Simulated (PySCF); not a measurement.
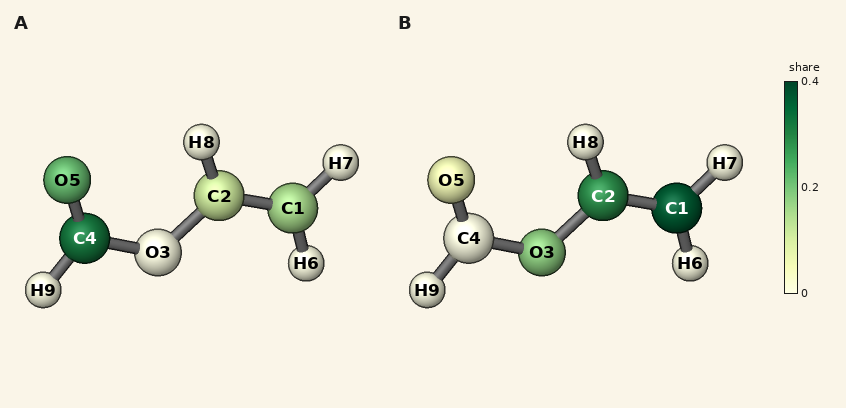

Each panel colours the atoms by their Löwdin share in one orbital (up to four of the largest shares; other atoms are shown as zero). The computed structure is the end point of a PBE0-D3(BJ)/def2-SVP optimisation. No frequency run is at hand to confirm it as a minimum. Method: B3LYP/def2-SVPD in chloroform (IEF-PCM) (PySCF 2.14.0).

> The panels show the HOMO, LUMO, in some order. Which is which?

A: LUMO, −1.07 eV; C4 0.32, O5 0.21, C1 0.15, C2 0.11
B: HOMO, −7.35 eV; C1 0.37, C2 0.29, O3 0.18, O5 0.05

The TDDFT B3LYP/def2-SVPD run behind this (9 atoms in its input) needed 7.9 s on one thread (processor not recorded).
